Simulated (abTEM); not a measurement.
# YS along [110]: contrast against defocus

YS (space group Fm3̄m, No. 225); a = 5.525 Å. Simulated picture (abTEM, multislice) for a parallel beam of 200 keV electrons through 23 Å of crystal, with a spherical aberration of 2.0 µm and a 35 mrad aperture. Underfocus counts as positive. On the right, the intensity at the marked columns in five pictures at separate settings of the focus.

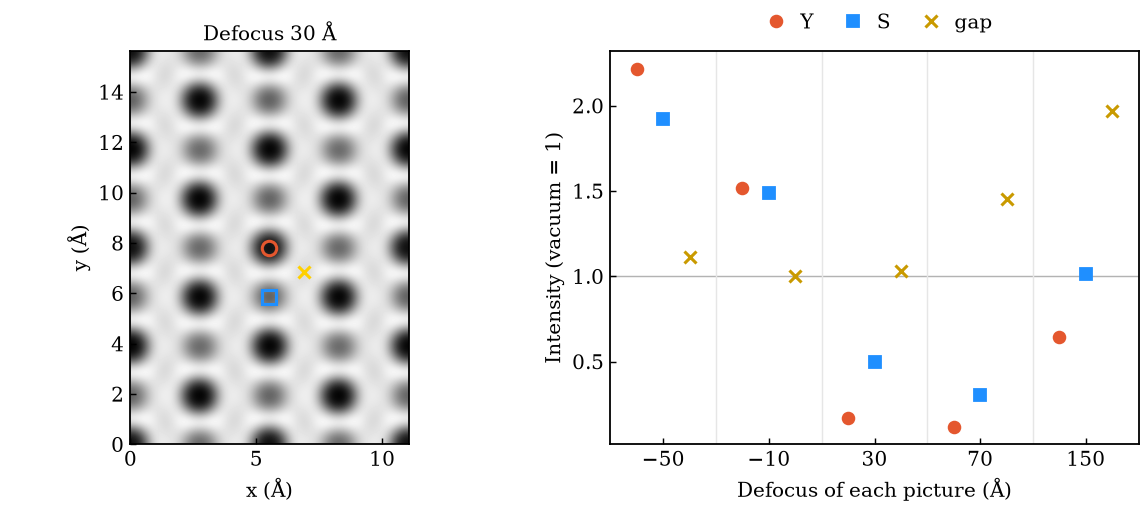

The Y column is dark at a defocus of 70 Å (0.12 of the vacuum level) and bright at −50 Å (2.22). So a spot's brightness alone doesn't tell whether an atom sits there. In the picture shown, the darkest of these places is the Y column (0.17) and the brightest the gap (1.03).

Run time: 4.6 s on 1 thread of Arm Neoverse V2, shared host (abTEM, HRTEM image, YS).
